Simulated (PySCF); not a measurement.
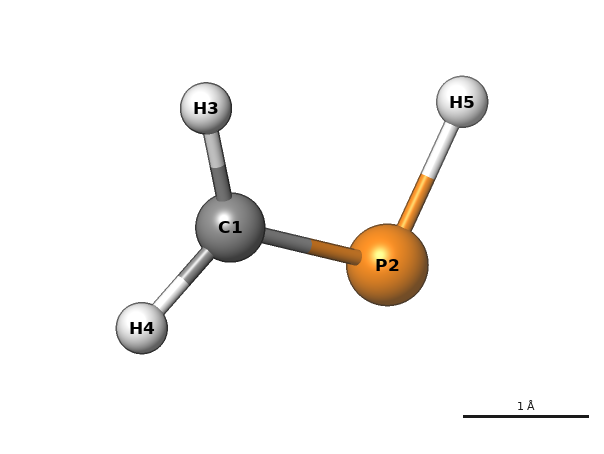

The view is orthographic, and the bar gives the scale. The computed structure is the end point of a PBE0-D3(BJ)/def2-SVP optimisation. No frequency run is at hand to confirm it as a minimum.

Give an XYZ file in the frame of the picture: x to the right, y up, z towards the viewer, origin at the mean of the atomic positions.

```xyz
5
CH3P
C   -0.44  -0.17   0.27
P    0.81  -0.47  -0.79
H   -0.64   0.78   0.77
H   -1.15  -0.98   0.49
H    1.41   0.83  -0.74
```

Cost: the PBE0-D3(BJ)/def2-SVP geometry optimisation behind this (5 atoms in its input) needed 2.7 s (wall time) on one thread of Arm Neoverse V1, with a peak memory of 0.25 GiB. The host was shared with other jobs.
